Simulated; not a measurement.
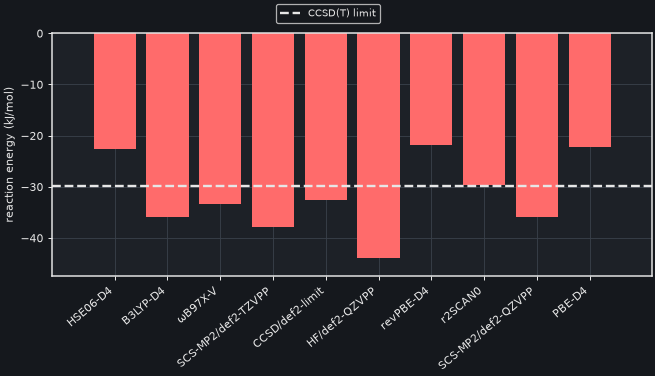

Electronic reaction energy of CH₄AlFS (C[S][AlH][F]) + CH₄O (CO) → CH₄AlFO (C[O][AlH][F]) + CH₄S (CS) (SMILES in brackets) at several levels (functionals in def2-TZVPP unless a basis is named), isolated molecules at PBE0-D4 triple-zeta geometries, minima by their frequencies, no zero-point or thermal terms. The line is frozen-core CCSD(T) at the basis limit (MP2 extrapolated from triple and quadruple zeta, plus CCSD(T) less MP2 in a smaller set). No dispersion term is added to r2SCAN0. The distance of SCS-MP2/def2-TZVPP and SCS-MP2/def2-QZVPP to the limit includes basis error.

Which level comes closest to the line (CCSD(T) limit), and which misses most?

Answer. Closest r2SCAN0 (−29.7 kJ/mol), against −29.9 kJ/mol; farthest HF/def2-QZVPP (−44.0 kJ/mol).

What range do the values span, the line included?

Answer. From −44.0 kJ/mol (HF/def2-QZVPP) to −21.8 kJ/mol (revPBE-D4).

Known limits of this run: one conformer of each flexible molecule.
